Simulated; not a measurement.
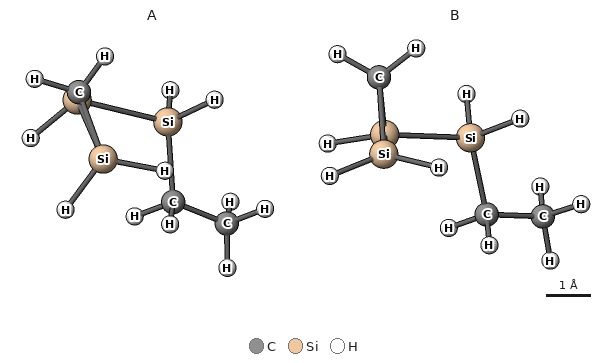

Two geometries of C3H12Si3, drawn at one scale. One is the start of a relaxation, the other its converged end. The picture is a ball-and-stick view, seen from a free direction.

All numbers below come from an electronic-structure code, RKS revPBE/6-31G. Settings: no spin polarisation; force threshold 0.015 eV/Å; at most 40 steps.

Which geometry has the lower energy?

Answer. Structure B is the relaxed one. The run was meant to prepare an end point of a later path (inversion) calculation, from a guessed geometry; whether the relaxed structure still is that end point isn't judged here. After 33 accepted moves (34 points after the start) the energy has fallen by 205.7 kJ/mol. Largest force component: 6 eV/Å at the start, 0.0086 eV/Å at the end. The line search rejected the trial step at point 5 of the run, counted from 0. The largest move after the best rigid fit is that of an H atom, 1.78 Å. Largest moves by element: H 1.78 Å, Si 0.85 Å, C 0.65 Å. Among the contacts that change: Si–Si 2.712 → 2.338 Å, C–Si 1.702 → 1.977 Å, C–Si 1.739 → 1.958 Å, C–Si 1.868 → 1.950 Å. Among the angles between lasting bonds that change: Si–C–Si 104.1° → 72.9°, Si–Si–Si 94.9° → 122.7°, Si–Si–H 94.8° → 121.4°. The run took 6.7 min on 1 thread of Arm Neoverse N1 (shared host), peak memory 0.18 GiB.

Limits of the set-up: the basis has no polarisation functions, which atoms past neon need.
